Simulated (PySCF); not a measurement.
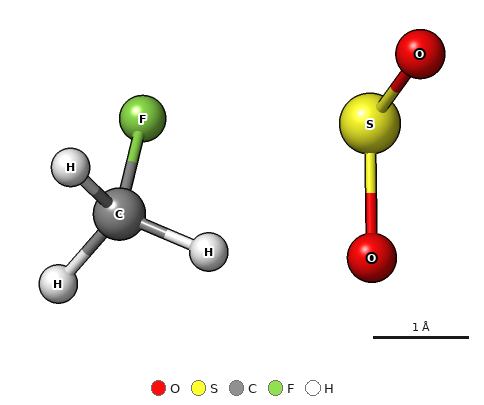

Figure 1. The starting structure (ball-and-stick view, seen at a tilt). Bond lengths as drawn: C–F 1.39 Å, C–H 1.07 to 1.10 Å and O–S 1.40 to 1.42 Å.

# Geometry relaxation, with input and output: CH$_{3}$FO$_{2}$S

System: CH$_{3}$FO$_{2}$S.
Method: PBE0-D3(BJ)/def2-SVPD geometry optimisation, gas phase (PySCF 2.14.0).

**Input**
```
{"job": {"xc": "PBE0", "basis": "def2-SVPD", "d3": "d3bj", "grid": 2, "kind": "geom", "shake": 0.01}, "charge": 0, "multiplicity": 1, "parts": [{"atoms": "0-2", "charge": 0, "multiplicity": 1}, {"atoms": "3-7", "charge": 0, "multiplicity": 1}]}
O     -1.208934     0.605428     0.238896
S     -0.373931    -0.509372     0.062728
O      0.690510    -0.607232     1.003367
C     -1.422818    -1.981735     2.788665
F     -1.724755    -2.117130     1.435250
H     -0.857677    -1.081585     2.923539
H     -0.895779    -2.872617     3.103384
H     -2.393826    -1.899238     3.307198
```

The first line tells a small driver script what to run in PySCF; the rest is the geometry in Å.

Machine: 1 CPU thread, shared host.

Launched with:
```bash
OMP_NUM_THREADS=1 python <driver script> task.json out
```

**The program's output**
```
step   0  E = -687.57098946  max force = 0.065774
step   1  E = -687.57955797  max force = 0.004591
step   2  E = -687.57962699  max force = 0.001077
step   3  E = -687.57964354  max force = 0.000601
step   4  E = -687.57965305  max force = 0.000363
optimisation converged
```

**Trajectory as extended XYZ (Å, eV, eV/Å), 5 frames, from step=0 to step=4**
```
8
Properties=species:S:1:pos:R:3:forces:R:3 step=0 energy=-18709.75961
O    -1.2089    0.6054    0.2389   -2.8842   3.3822   0.2366
S    -0.3739   -0.5094    0.0627    0.6962  -2.6790  -2.1577
O     0.6905   -0.6072    1.0034    2.3425  -0.5408   1.7399
C    -1.4228   -1.9817    2.7887   -1.4276  -0.3692  -0.1911
F    -1.7248   -2.1171    1.4352   -0.0016  -0.1310  -0.0259
H    -0.8577   -1.0816    2.9235    0.6537   0.6849   0.1525
H    -0.8958   -2.8726    3.1034    0.3757  -0.3171   0.1892
H    -2.3938   -1.8992    3.3072    0.2453  -0.0301   0.0564
8
Properties=species:S:1:pos:R:3:forces:R:3 step=1 energy=-18709.99277
O    -1.2377    0.6950    0.1691    0.0487  -0.0933  -0.0196
S    -0.3505   -0.4554    0.0058    0.0460   0.1184   0.0556
O     0.7543   -0.5773    0.9583   -0.0733   0.0042  -0.0627
C    -1.4758   -2.0260    2.8541    0.2361   0.0110  -0.0457
F    -1.7578   -2.1517    1.5006   -0.0554  -0.0346   0.0187
H    -0.8609   -1.1255    2.9992   -0.0328  -0.0355   0.0050
H    -0.9163   -2.9156    3.1751   -0.0440   0.0236  -0.0080
H    -2.4201   -1.9401    3.3981   -0.1252   0.0062   0.0568
8
Properties=species:S:1:pos:R:3:forces:R:3 step=2 energy=-18709.99465
O    -1.2370    0.6962    0.1620    0.0270  -0.0516  -0.0061
S    -0.3427   -0.4477   -0.0001    0.0139   0.0554   0.0143
O     0.7589   -0.5682    0.9548   -0.0426   0.0033  -0.0215
C    -1.4759   -2.0306    2.8590   -0.0112  -0.0114  -0.0054
F    -1.7762   -2.1678    1.5104    0.0179   0.0129  -0.0028
H    -0.8605   -1.1306    2.9953   -0.0087  -0.0079  -0.0158
H    -0.9193   -2.9199    3.1807   -0.0077  -0.0049   0.0104
H    -2.4209   -1.9402    3.4093    0.0113   0.0042   0.0268
8
Properties=species:S:1:pos:R:3:forces:R:3 step=3 energy=-18709.99510
O    -1.2381    0.6955    0.1554    0.0004  -0.0182  -0.0050
S    -0.3393   -0.4441   -0.0050    0.0054   0.0223  -0.0031
O     0.7579   -0.5628    0.9542   -0.0128  -0.0028   0.0007
C    -1.4764   -2.0339    2.8627   -0.0309   0.0039  -0.0045
F    -1.7790   -2.1705    1.5146    0.0051   0.0025   0.0092
H    -0.8588   -1.1353    2.9939    0.0089   0.0031   0.0040
H    -0.9221   -2.9240    3.1853    0.0008  -0.0110   0.0051
H    -2.4188   -1.9390    3.4184    0.0232   0.0003  -0.0065
8
Properties=species:S:1:pos:R:3:forces:R:3 step=4 energy=-18709.99536
O    -1.2419    0.6934    0.1460   -0.0164   0.0091  -0.0005
S    -0.3368   -0.4412   -0.0102   -0.0003  -0.0102  -0.0187
O     0.7544   -0.5574    0.9555    0.0068  -0.0016   0.0169
C    -1.4748   -2.0360    2.8667   -0.0133   0.0025  -0.0022
F    -1.7797   -2.1711    1.5193   -0.0002   0.0012   0.0071
H    -0.8526   -1.1405    2.9964    0.0141   0.0015   0.0074
H    -0.9253   -2.9294    3.1894    0.0034  -0.0049  -0.0002
H    -2.4146   -1.9361    3.4253    0.0059   0.0024  -0.0097
```

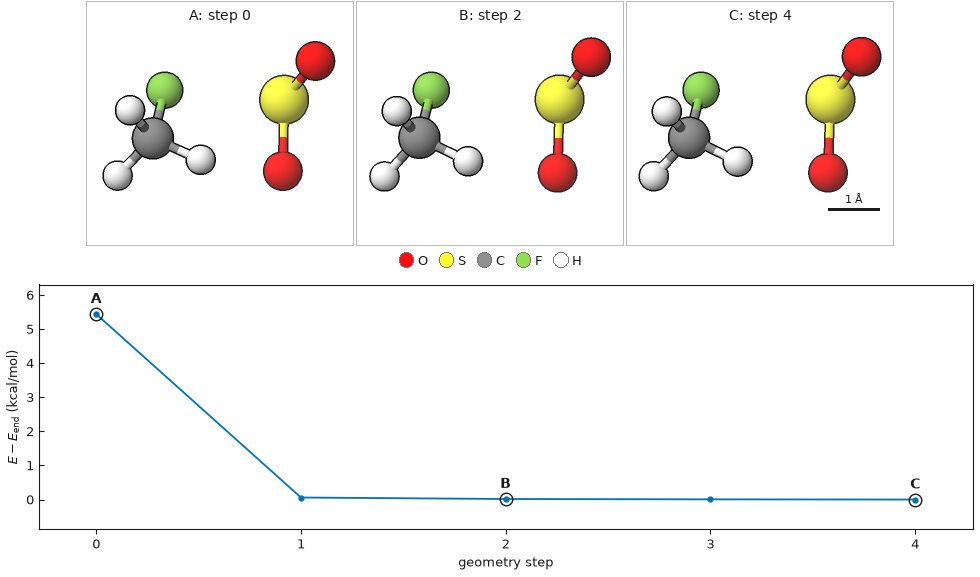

Figure 2. Frames of the relaxation (ball-and-stick view, seen at a tilt) above the curves, on which the letters mark them (steps are counted from 0).

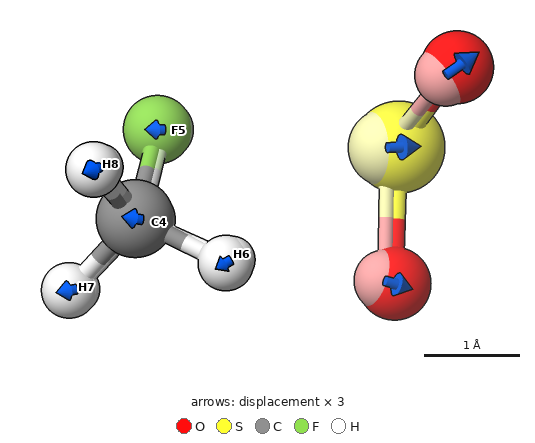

Figure 3. Start (faint) and end (solid) with the displacements as blue arrows, magnified 3 times (ball-and-stick view, seen at a tilt). The two geometries are laid on each other by the best rigid fit. The largest move after the best rigid fit is that of O1, 0.16 Å. By element the largest moves are O 0.16 Å, S 0.14 Å, H 0.09 Å, C 0.08 Å, F 0.08 Å. Among the contacts that change: O1–S2 1.404 → 1.460 Å, S2–O3 1.424 → 1.462 Å, C4–H6 1.071 → 1.098 Å, C4–H7 1.082 → 1.097 Å. Among the angles that change: H6–C4–H7 113.5° → 110.2°, F5–C4–H8 105.8° → 108.3°, O1–S2–O3 114.6° → 117.0°. Over 4 geometry steps the energy falls by 5.44 kcal/mol. The largest force component goes from 3.4 to 0.019 eV/Å. (Atoms are counted from 1 in the order of the input.)

**Summary**

```tsv
quantity	value
outcome	converged
total energy	−687.579653 hartree
dipole moment	1.62 D
point group	C1
wall time	37 s
peak memory	0.59 GiB
```

Hardware: one thread of Arm Neoverse V1. The machine was shared with other jobs.
